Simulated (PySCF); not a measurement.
**CH₈BOP: NMR shifts at several levels of theory**

Aim: compute the NMR shifts of CH₈BOP (`CO[BH2-][PH3+]`) at several levels, and see how far they spread and what each costs.

Computed with PySCF 2.14.0, with density-fitted response routines of our own, on a single molecule in the gas phase. Atoms are numbered from 0 throughout.

## Step 1: The molecule as given

12 atoms, charge 0, multiplicity 1; geometry from: GFN2-xTB. The atoms were then displaced at random by about 0.01 Å, so the start is not that level's minimum.

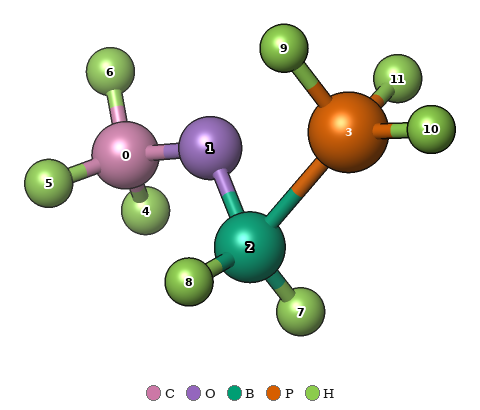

As it starts; carbon pink, oxygen purple, boron teal, phosphorus orange, hydrogen green, atoms numbered.

## Step 2: Geometry optimisation at PBE0-D3(BJ)/def2-SVP

The job: settings as JSON, then the geometry in Å.

```
{"job": {"xc": "PBE0", "basis": "def2-SVP", "d3": "d3bj", "grid": 1, "shake": 0.01, "kind": "geom"}, "charge": 0, "multiplicity": 1}
C     -1.704720     0.695560     0.391050
O     -0.379980     0.361910     0.358390
B      0.044020    -1.058950     0.264380
P      1.805070    -0.140080     0.323380
H     -2.239140     0.378550    -0.533990
H     -2.234400     0.279990     1.249550
H     -1.784420     1.807260     0.455130
H     -0.108420    -1.593820    -0.772940
H     -0.123380    -1.716090     1.260220
H      1.825420     0.677280     1.432070
H      3.110150    -0.528880     0.309300
H      1.829490     0.808990    -0.652460
```

Command:

```console
> OMP_NUM_THREADS=1 python probes_run.py task.json out
```

This one command runs all jobs of the session in turn.

The program printed:

```text
step   0  E = -483.81162556  max force = 0.028872
step   1  E = -483.82117621  max force = 0.018802
step   2  E = -483.82504013  max force = 0.013946
step   3  E = -483.82733362  max force = 0.005482
step   4  E = -483.82838694  max force = 0.007302
step   5  E = -483.82896930  max force = 0.004672
step   6  E = -483.82912979  max force = 0.001659
step   7  E = -483.82915817  max force = 0.000751
step   8  E = -483.82916033  max force = 0.000305
optimisation converged
```

It took 26 s on 1 thread of Arm Neoverse V1, shared host; peak memory 0.4 GiB.

Relaxation path:

| step | energy from step 0 (eV) | largest force component (eV/Å) |
| --- | --- | --- |
| 0 | 0.0000 | 1.4847 |
| 1 | -0.2599 | 0.9668 |
| 2 | -0.3650 | 0.7171 |
| 3 | -0.4274 | 0.2819 |
| 4 | -0.4561 | 0.3755 |
| 5 | -0.4719 | 0.2402 |
| 6 | -0.4763 | 0.0853 |
| 7 | -0.4771 | 0.0386 |
| 8 | -0.4771 | 0.0157 |

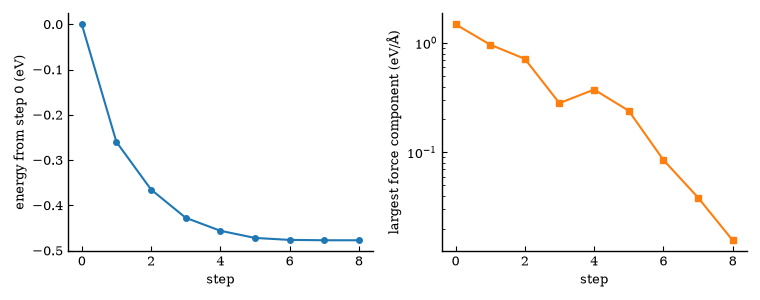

Energy and force, step by step.

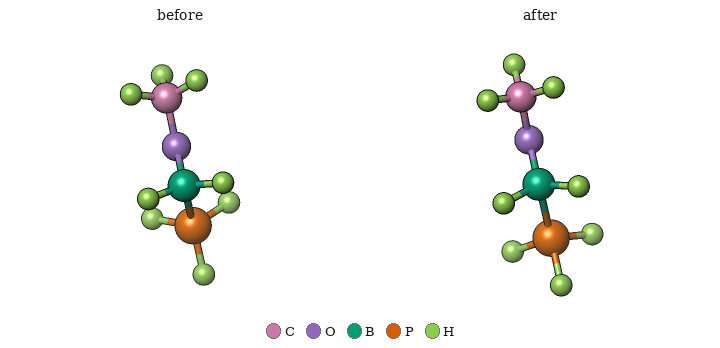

The geometry before (left) and after (right).

Close pairs (by a distance rule), those that changed most:

| bond | before (Å) | after (Å) | change (Å) |
| --- | --- | --- | --- |
| O1–B2 | 1.486 | 1.426 | -0.059 |
| B2–H7 | 1.177 | 1.236 | +0.059 |
| P3–H11 | 1.361 | 1.417 | +0.056 |
| P3–H10 | 1.362 | 1.414 | +0.052 |
| P3–H9 | 1.378 | 1.417 | +0.040 |
| B2–H8 | 1.205 | 1.237 | +0.032 |
| C0–O1 | 1.367 | 1.390 | +0.023 |
| C0–H5 | 1.091 | 1.109 | +0.018 |

The end geometry stands in the next job.

| at the end point | value |
| --- | --- |
| rotational constants (GHz, main isotopes) | 22.764, 2.296, 2.196 |
| dipole moment (D) | 3.61 |

## Step 3: Nuclear shieldings: HF/pcSseg-2

The job: settings as JSON, then the geometry in Å.

```
{"job": {"kind": "nmr", "xc": "HF", "basis": "pcSseg-2", "pop": false}, "charge": 0, "multiplicity": 1}
C     -2.027128     0.594204     0.375636
O     -0.641324     0.697164     0.352777
B      0.061177    -0.542882     0.295908
P      1.993660    -0.085656     0.339577
H     -2.426281     0.099322    -0.533198
H     -2.390300     0.015960     1.249592
H     -2.466692     1.603527     0.430747
H      0.020025    -1.183923    -0.760390
H     -0.002506    -1.286055     1.282113
H      2.535718     0.578886     1.468056
H      2.830858    -1.223382     0.279311
H      2.552332     0.704379    -0.696087
```

Level: GIAO HF/pcSseg-2 NMR shielding, non-relativistic, gas phase.

The program printed:

```text
final grid: 88528 points
cycle   1  E = -482.7669392670  dE =  3.530e-01  |g| = 5.934e-01  |ddm| = 2.118e+00
cycle   2  E = -482.8422000580  dE = -7.526e-02  |g| = 3.422e-01  |ddm| = 5.358e-01
cycle   3  E = -482.8634282332  dE = -2.123e-02  |g| = 7.035e-02  |ddm| = 2.113e-01
cycle   4  E = -482.8651469299  dE = -1.719e-03  |g| = 1.544e-02  |ddm| = 7.878e-02
cycle   5  E = -482.8652460575  dE = -9.913e-05  |g| = 4.060e-03  |ddm| = 2.343e-02
cycle   6  E = -482.8652558720  dE = -9.814e-06  |g| = 1.076e-03  |ddm| = 9.291e-03
cycle   7  E = -482.8652566097  dE = -7.378e-07  |g| = 3.213e-04  |ddm| = 2.682e-03
cycle   8  E = -482.8652566706  dE = -6.081e-08  |g| = 9.183e-05  |ddm| = 8.054e-04
cycle   9  E = -482.8652566766  dE = -6.034e-09  |g| = 1.994e-05  |ddm| = 2.514e-04
cycle  10  E = -482.8652566769  dE = -3.287e-10  |g| = 3.832e-06  |ddm| = 5.449e-05
converged SCF energy = -482.8652566769

GIAO shielding tensors (ppm)
atom      isotropic    diamagn.    paramagn.     s11        s22        s33       span
  0 C      138.058     231.119     -93.061    112.123    114.378    187.674     75.551
  1 O      370.702     395.126     -24.424    334.636    379.452    398.018     63.382
  2 B      125.875     182.873     -56.999    110.909    111.430    155.285     44.376
  3 P      468.871     962.998    -494.127    426.421    459.041    521.150     94.728
  4 H       28.716      28.531       0.185     25.049     26.526     34.574      9.525
  5 H       28.728      28.031       0.696     25.074     26.579     34.530      9.457
  6 H       28.390      27.673       0.717     24.299     26.141     34.731     10.432
  7 H       28.749      29.828      -1.079     25.514     29.018     31.715      6.200
  8 H       28.760      29.430      -0.670     25.562     29.050     31.667      6.105
  9 H       27.710      28.682      -0.972     24.376     24.773     33.980      9.603
 10 H       27.992      28.598      -0.606     24.720     24.836     34.418      9.698
 11 H       27.704      29.130      -1.426     24.381     24.771     33.961      9.580
```

It took 13 s on 1 thread of Arm Neoverse V1, shared host; peak memory 1.1 GiB.

The references, computed at this level on geometries of the same kind, shield at (ppm): 1H TMS 31.68, 13C TMS 191.5, 17O H2O 326.3, 31P H3PO4 344.0, 11B BF3·OEt2 114.5. Their shielding less the atom's gives the shift. The references are single molecules in the gas phase, so shifts against H2O, NH3, PH3, H3PO4 or CFCl3 are not on the usual liquid scales and can be off by tens of ppm. Atoms listed in one row are averaged.

| atoms | environment | σ (ppm) | δ (ppm) |
| --- | --- | --- | --- |
| C0 | methyl carbon bonded to O | 138.1 | 53.4 |
| H9, H10, H11 | hydrogen on a phosphorus bonded to B | 27.80 | 3.88 |
| H4, H5, H6 | hydrogen on a methyl carbon bonded to O | 28.61 | 3.07 |
| H7, H8 | hydrogen on a boron bonded to O, P | 28.75 | 2.93 |
| O1 | oxygen bonded to C, B | 370.7 | -44.4 |
| B2 | boron bonded to O, P, 2 H | 125.9 | -11.4 |
| P3 | phosphorus bonded to B, 3 H | 468.9 | -124.9 |

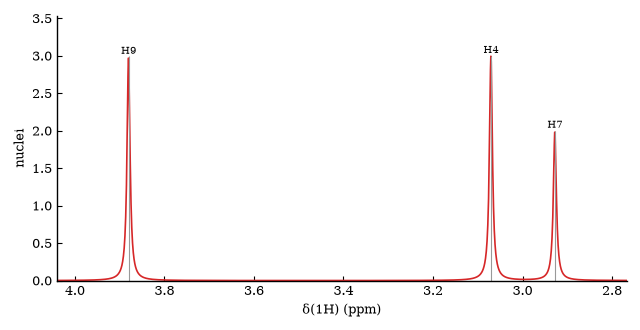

1H lines at the computed shifts, without couplings. Lines are broadened to a width of 0.01 ppm (Lorentzian).

## Step 4: NMR shieldings: LDA/pcSseg-2

Settings changed since step 3:

```diff
@@ -1,2 +1,2 @@
-{"job": {"kind": "nmr", "xc": "HF", "basis": "pcSseg-2", "pop": false}, "charge": 0, "multiplicity": 1}
+{"job": {"kind": "nmr", "xc": "LDA", "basis": "pcSseg-2", "pop": false}, "charge": 0, "multiplicity": 1}
 C     -2.027128     0.594204     0.375636
```

Method: GIAO LDA/pcSseg-2 NMR shielding, non-relativistic, gas phase.

The program printed:

```text
coarse grid: 9848 points
cycle   1  E = -481.7609877162  dE =  1.913e-01  |g| = 8.204e-01  |ddm| = 2.252e+00
cycle   2  E = -477.5530413378  dE =  4.208e+00  |g| = 3.524e+00  |ddm| = 1.318e+01
cycle   3  E = -481.8951339559  dE = -4.342e+00  |g| = 2.548e-01  |ddm| = 1.312e+01
cycle   4  E = -481.9066052249  dE = -1.147e-02  |g| = 1.817e-01  |ddm| = 4.504e-01
cycle   5  E = -481.9146329210  dE = -8.028e-03  |g| = 3.964e-02  |ddm| = 1.806e-01
cycle   6  E = -481.9151783740  dE = -5.455e-04  |g| = 1.155e-02  |ddm| = 6.967e-02
cycle   7  E = -481.9152069371  dE = -2.856e-05  |g| = 3.589e-03  |ddm| = 1.387e-02
cycle   8  E = -481.9152098944  dE = -2.957e-06  |g| = 7.598e-04  |ddm| = 3.992e-03
final grid: 88528 points
cycle   9  E = -481.9121662228  dE = -7.149e-05  |g| = 5.506e-03  |ddm| = 3.678e-02
cycle  10  E = -481.9121506264  dE =  1.560e-05  |g| = 1.034e-02  |ddm| = 1.272e-02
cycle  11  E = -481.9121721724  dE = -2.155e-05  |g| = 1.368e-03  |ddm| = 9.684e-03
cycle  12  E = -481.9121724796  dE = -3.071e-07  |g| = 5.022e-04  |ddm| = 1.355e-03
cycle  13  E = -481.9121725303  dE = -5.070e-08  |g| = 3.419e-05  |ddm| = 2.866e-04
cycle  14  E = -481.9121725305  dE = -2.424e-10  |g| = 1.080e-05  |ddm| = 4.191e-05
converged SCF energy = -481.9121725305

GIAO shielding tensors (ppm)
atom      isotropic    diamagn.    paramagn.     s11        s22        s33       span
  0 C      117.364     236.994    -119.630     82.426     86.787    182.880    100.454
  1 O      340.918     393.952     -53.034    296.611    353.673    372.471     75.860
  2 B      108.353     187.344     -78.991     86.375     91.903    146.780     60.405
  3 P      445.641     968.175    -522.534    399.844    445.219    491.860     92.016
  4 H       27.297      27.908      -0.611     23.705     25.049     33.136      9.430
  5 H       27.316      27.643      -0.327     23.744     25.117     33.088      9.345
  6 H       26.945      27.842      -0.897     23.206     24.553     33.076      9.870
  7 H       26.861      28.327      -1.466     23.809     27.130     29.644      5.835
  8 H       26.880      28.173      -1.294     23.894     27.161     29.585      5.691
  9 H       26.508      28.029      -1.521     22.902     23.653     32.970     10.068
 10 H       26.774      28.029      -1.255     23.636     23.895     32.789      9.153
 11 H       26.513      28.384      -1.872     22.955     23.639     32.944      9.989
```

Wall time 29 s (1 thread of Arm Neoverse V1, shared host); peak memory 0.79 GiB.

In short: δ C0 62.9, O1 -6.6, B2 -17.4, P3 -186.5, H9 4.17, H7 3.90 ppm (means over like atoms).

## Step 5: Nuclear shieldings: PBE/pcSseg-2

Settings changed since step 4:

```diff
@@ -1,2 +1,2 @@
-{"job": {"kind": "nmr", "xc": "LDA", "basis": "pcSseg-2", "pop": false}, "charge": 0, "multiplicity": 1}
+{"job": {"kind": "nmr", "xc": "PBE", "basis": "pcSseg-2", "pop": false}, "charge": 0, "multiplicity": 1}
 C     -2.027128     0.594204     0.375636
```

Method: GIAO PBE/pcSseg-2 NMR shielding, non-relativistic, gas phase.

The program printed:

```text
coarse grid: 9848 points
cycle   1  E = -483.9122681351  dE =  1.893e-01  |g| = 7.972e-01  |ddm| = 2.176e+00
cycle   2  E = -479.9612517147  dE =  3.951e+00  |g| = 3.432e+00  |ddm| = 1.290e+01
cycle   3  E = -484.0422512728  dE = -4.081e+00  |g| = 2.240e-01  |ddm| = 1.284e+01
cycle   4  E = -484.0512800156  dE = -9.029e-03  |g| = 1.567e-01  |ddm| = 4.071e-01
cycle   5  E = -484.0574032457  dE = -6.123e-03  |g| = 3.749e-02  |ddm| = 1.635e-01
cycle   6  E = -484.0578875454  dE = -4.843e-04  |g| = 8.957e-03  |ddm| = 6.146e-02
cycle   7  E = -484.0579046612  dE = -1.712e-05  |g| = 3.116e-03  |ddm| = 1.157e-02
cycle   8  E = -484.0579069461  dE = -2.285e-06  |g| = 6.749e-04  |ddm| = 3.532e-03
final grid: 88528 points
cycle   9  E = -484.0640963184  dE = -1.022e-04  |g| = 1.111e-02  |ddm| = 4.630e-02
cycle  10  E = -484.0640524241  dE =  4.389e-05  |g| = 1.836e-02  |ddm| = 1.699e-02
cycle  11  E = -484.0641222276  dE = -6.980e-05  |g| = 2.169e-03  |ddm| = 1.099e-02
cycle  12  E = -484.0641231235  dE = -8.958e-07  |g| = 5.907e-04  |ddm| = 2.680e-03
cycle  13  E = -484.0641232007  dE = -7.720e-08  |g| = 1.228e-04  |ddm| = 8.086e-04
cycle  14  E = -484.0641232041  dE = -3.401e-09  |g| = 2.428e-05  |ddm| = 1.183e-04
cycle  15  E = -484.0641232042  dE = -1.328e-10  |g| = 8.150e-06  |ddm| = 3.535e-05
converged SCF energy = -484.0641232042

GIAO shielding tensors (ppm)
atom      isotropic    diamagn.    paramagn.     s11        s22        s33       span
  0 C      117.280     236.508    -119.228     83.934     88.311    179.597     95.663
  1 O      333.127     394.211     -61.084    292.148    344.230    363.003     70.855
  2 B      109.475     187.776     -78.301     88.435     93.672    146.318     57.883
  3 P      448.830     967.513    -518.683    404.504    447.689    494.298     89.794
  4 H       27.751      28.308      -0.557     24.245     25.511     33.496      9.251
  5 H       27.769      27.855      -0.086     24.282     25.575     33.450      9.168
  6 H       27.435      27.903      -0.468     23.779     25.070     33.456      9.677
  7 H       27.386      29.124      -1.739     24.380     27.627     30.150      5.770
  8 H       27.404      28.791      -1.386     24.463     27.658     30.093      5.631
  9 H       27.013      28.485      -1.471     23.545     24.261     33.233      9.689
 10 H       27.275      28.436      -1.162     24.202     24.504     33.117      8.915
 11 H       27.016      28.901      -1.885     23.593     24.248     33.207      9.614
```

Wall time 35 s (1 thread of Arm Neoverse V1, shared host); peak memory 0.84 GiB.

In short: δ C0 62.1, O1 -5.2, B2 -16.8, P3 -167.0, H9 4.08, H7 3.78 ppm (means over like atoms).

## Step 6: Shielding tensors: BLYP/pcSseg-2

Settings changed since step 5:

```diff
@@ -1,2 +1,2 @@
-{"job": {"kind": "nmr", "xc": "PBE", "basis": "pcSseg-2", "pop": false}, "charge": 0, "multiplicity": 1}
+{"job": {"kind": "nmr", "xc": "BLYP", "basis": "pcSseg-2", "pop": false}, "charge": 0, "multiplicity": 1}
 C     -2.027128     0.594204     0.375636
```

With the program's defaults for keys left out, this is: GIAO BLYP/pcSseg-2 NMR shielding, non-relativistic, gas phase.

The program printed:

```text
coarse grid: 9848 points
cycle   1  E = -484.1862005965  dE =  1.873e-01  |g| = 8.501e-01  |ddm| = 2.161e+00
cycle   2  E = -479.5490059539  dE =  4.637e+00  |g| = 3.601e+00  |ddm| = 1.546e+01
cycle   3  E = -484.3282933425  dE = -4.779e+00  |g| = 2.209e-01  |ddm| = 1.541e+01
cycle   4  E = -484.3383017583  dE = -1.001e-02  |g| = 1.412e-01  |ddm| = 4.477e-01
cycle   5  E = -484.3433341093  dE = -5.032e-03  |g| = 4.348e-02  |ddm| = 1.639e-01
cycle   6  E = -484.3439409967  dE = -6.069e-04  |g| = 8.632e-03  |ddm| = 6.388e-02
cycle   7  E = -484.3439567898  dE = -1.579e-05  |g| = 3.196e-03  |ddm| = 1.091e-02
cycle   8  E = -484.3439590991  dE = -2.309e-06  |g| = 7.146e-04  |ddm| = 3.477e-03
final grid: 88528 points
cycle   9  E = -484.3513863182  dE = -8.851e-05  |g| = 5.897e-03  |ddm| = 3.930e-02
cycle  10  E = -484.3513741026  dE =  1.222e-05  |g| = 9.116e-03  |ddm| = 1.102e-02
cycle  11  E = -484.3513941263  dE = -2.002e-05  |g| = 1.061e-03  |ddm| = 8.164e-03
cycle  12  E = -484.3513942463  dE = -1.200e-07  |g| = 6.925e-04  |ddm| = 1.541e-03
cycle  13  E = -484.3513943292  dE = -8.297e-08  |g| = 6.962e-05  |ddm| = 5.128e-04
cycle  14  E = -484.3513943301  dE = -8.911e-10  |g| = 2.099e-05  |ddm| = 8.143e-05
converged SCF energy = -484.3513943301

GIAO shielding tensors (ppm)
atom      isotropic    diamagn.    paramagn.     s11        s22        s33       span
  0 C      112.600     233.711    -121.111     79.174     83.691    174.935     95.761
  1 O      325.940     394.294     -68.354    284.973    336.538    356.309     71.336
  2 B      106.042     185.549     -79.507     85.841     90.621    141.665     55.824
  3 P      426.451     966.992    -540.541    380.397    423.299    475.656     95.260
  4 H       27.902      28.278      -0.376     24.456     25.730     33.520      9.064
  5 H       27.919      27.972      -0.053     24.492     25.794     33.472      8.980
  6 H       27.581      28.254      -0.673     24.012     25.268     33.463      9.451
  7 H       27.684      29.085      -1.401     24.817     27.925     30.310      5.493
  8 H       27.703      28.820      -1.117     24.896     27.957     30.257      5.361
  9 H       27.280      28.695      -1.415     23.950     24.641     33.248      9.299
 10 H       27.539      28.686      -1.147     24.565     24.878     33.176      8.611
 11 H       27.283      29.068      -1.785     23.997     24.628     33.224      9.227
```

Wall time 34 s (1 thread of Arm Neoverse V1, shared host); peak memory 0.84 GiB.

This run: δ C0 62.4, O1 -0.8, B2 -14.9, P3 -155.2, H9 4.01, H7 3.68 ppm (means over like atoms).

## Step 7: Shielding tensors: BP86/pcSseg-2

Settings changed since step 6:

```diff
@@ -1,2 +1,2 @@
-{"job": {"kind": "nmr", "xc": "BLYP", "basis": "pcSseg-2", "pop": false}, "charge": 0, "multiplicity": 1}
+{"job": {"kind": "nmr", "xc": "BP86", "basis": "pcSseg-2", "pop": false}, "charge": 0, "multiplicity": 1}
 C     -2.027128     0.594204     0.375636
```

Method: GIAO BP86/pcSseg-2 NMR shielding, non-relativistic, gas phase.

The program printed:

```text
coarse grid: 9848 points
cycle   1  E = -484.2990795010  dE =  1.885e-01  |g| = 8.018e-01  |ddm| = 2.164e+00
cycle   2  E = -480.7118155771  dE =  3.587e+00  |g| = 3.301e+00  |ddm| = 1.114e+01
cycle   3  E = -484.4286829677  dE = -3.717e+00  |g| = 2.172e-01  |ddm| = 1.108e+01
cycle   4  E = -484.4373282107  dE = -8.645e-03  |g| = 1.511e-01  |ddm| = 3.990e-01
cycle   5  E = -484.4430854042  dE = -5.757e-03  |g| = 3.873e-02  |ddm| = 1.621e-01
cycle   6  E = -484.4435747379  dE = -4.893e-04  |g| = 8.835e-03  |ddm| = 5.791e-02
cycle   7  E = -484.4435914266  dE = -1.669e-05  |g| = 3.098e-03  |ddm| = 1.073e-02
cycle   8  E = -484.4435937785  dE = -2.352e-06  |g| = 6.282e-04  |ddm| = 3.422e-03
final grid: 88528 points
cycle   9  E = -484.4512369987  dE = -9.494e-05  |g| = 5.361e-03  |ddm| = 4.022e-02
cycle  10  E = -484.4512288598  dE =  8.139e-06  |g| = 7.801e-03  |ddm| = 8.911e-03
cycle  11  E = -484.4512433954  dE = -1.454e-05  |g| = 7.370e-04  |ddm| = 5.456e-03
cycle  12  E = -484.4512434538  dE = -5.840e-08  |g| = 5.414e-04  |ddm| = 9.444e-04
cycle  13  E = -484.4512435070  dE = -5.325e-08  |g| = 1.130e-04  |ddm| = 5.685e-04
cycle  14  E = -484.4512435097  dE = -2.616e-09  |g| = 2.246e-05  |ddm| = 1.162e-04
cycle  15  E = -484.4512435098  dE = -8.674e-11  |g| = 6.294e-06  |ddm| = 2.348e-05
converged SCF energy = -484.4512435098

GIAO shielding tensors (ppm)
atom      isotropic    diamagn.    paramagn.     s11        s22        s33       span
  0 C      117.108     236.258    -119.150     84.107     88.436    178.781     94.674
  1 O      334.420     393.320     -58.899    294.657    345.220    363.384     68.727
  2 B      109.629     187.219     -77.589     88.768     93.914    146.207     57.439
  3 P      444.324     967.735    -523.411    399.810    443.896    489.267     89.457
  4 H       27.813      28.378      -0.565     24.328     25.554     33.555      9.227
  5 H       27.831      27.955      -0.125     24.365     25.618     33.508      9.143
  6 H       27.518      27.983      -0.465     23.871     25.147     33.536      9.665
  7 H       27.464      29.150      -1.686     24.447     27.720     30.225      5.779
  8 H       27.483      28.820      -1.337     24.529     27.750     30.170      5.641
  9 H       27.078      28.550      -1.472     23.658     24.334     33.243      9.585
 10 H       27.347      28.495      -1.148     24.291     24.588     33.161      8.870
 11 H       27.081      28.971      -1.890     23.703     24.322     33.218      9.515
```

Wall time 36 s (1 thread of Arm Neoverse V1, shared host); peak memory 0.84 GiB.

In short: δ C0 62.1, O1 -8.3, B2 -16.3, P3 -164.1, H9 4.07, H7 3.76 ppm (means over like atoms).

## Step 8: Shielding tensors: OPBE/pcSseg-2

Settings changed since step 7:

```diff
@@ -1,2 +1,2 @@
-{"job": {"kind": "nmr", "xc": "BP86", "basis": "pcSseg-2", "pop": false}, "charge": 0, "multiplicity": 1}
+{"job": {"kind": "nmr", "xc": "OPBE", "basis": "pcSseg-2", "pop": false}, "charge": 0, "multiplicity": 1}
 C     -2.027128     0.594204     0.375636
```

Level: GIAO OPBE/pcSseg-2 NMR shielding, non-relativistic, gas phase.

The program printed:

```text
coarse grid: 9848 points
cycle   1  E = -484.1667267466  dE =  1.729e-01  |g| = 7.389e-01  |ddm| = 2.204e+00
cycle   2  E = -481.0334914005  dE =  3.133e+00  |g| = 3.040e+00  |ddm| = 1.177e+01
cycle   3  E = -484.2855524291  dE = -3.252e+00  |g| = 2.086e-01  |ddm| = 1.170e+01
cycle   4  E = -484.2929853748  dE = -7.433e-03  |g| = 1.553e-01  |ddm| = 3.781e-01
cycle   5  E = -484.2992984098  dE = -6.313e-03  |g| = 3.297e-02  |ddm| = 1.632e-01
cycle   6  E = -484.2996551766  dE = -3.568e-04  |g| = 8.758e-03  |ddm| = 5.239e-02
cycle   7  E = -484.2996724935  dE = -1.732e-05  |g| = 3.121e-03  |ddm| = 1.174e-02
cycle   8  E = -484.2996749343  dE = -2.441e-06  |g| = 6.654e-04  |ddm| = 3.541e-03
final grid: 88528 points
cycle   9  E = -484.3056146045  dE = -2.293e-04  |g| = 2.228e-02  |ddm| = 6.948e-02
cycle  10  E = -484.3054435506  dE =  1.711e-04  |g| = 3.720e-02  |ddm| = 3.996e-02
cycle  11  E = -484.3057203092  dE = -2.768e-04  |g| = 4.825e-03  |ddm| = 2.646e-02
cycle  12  E = -484.3057256860  dE = -5.377e-06  |g| = 1.092e-03  |ddm| = 6.350e-03
cycle  13  E = -484.3057259577  dE = -2.717e-07  |g| = 2.921e-04  |ddm| = 1.721e-03
cycle  14  E = -484.3057259821  dE = -2.447e-08  |g| = 5.279e-05  |ddm| = 3.704e-04
cycle  15  E = -484.3057259827  dE = -5.770e-10  |g| = 1.763e-05  |ddm| = 6.606e-05
converged SCF energy = -484.3057259827

GIAO shielding tensors (ppm)
atom      isotropic    diamagn.    paramagn.     s11        s22        s33       span
  0 C      124.085     240.024    -115.939     92.355     96.573    183.326     90.971
  1 O      337.988     396.045     -58.057    300.451    347.536    365.976     65.525
  2 B      114.924     191.008     -76.084     94.376     99.603    150.793     56.416
  3 P      474.388     968.049    -493.661    432.685    474.308    516.171     83.486
  4 H       27.876      28.530      -0.654     24.372     25.541     33.716      9.344
  5 H       27.893      27.680       0.212     24.407     25.600     33.672      9.265
  6 H       27.604      27.345       0.259     23.888     25.196     33.729      9.840
  7 H       27.448      29.993      -2.544     24.285     27.721     30.340      6.055
  8 H       27.465      29.376      -1.911     24.365     27.749     30.283      5.918
  9 H       27.002      28.475      -1.473     23.489     24.184     33.332      9.843
 10 H       27.276      28.343      -1.067     24.133     24.458     33.237      9.104
 11 H       27.005      28.997      -1.992     23.534     24.174     33.305      9.771
```

Run time: 36 s. Hardware: 1 thread of Arm Neoverse V1, shared host; peak memory 0.84 GiB.

This run: δ C0 60.3, O1 -8.8, B2 -17.2, P3 -161.9, H9 4.10, H7 3.74 ppm (means over like atoms).

(Part 1 of 2 ends here.)
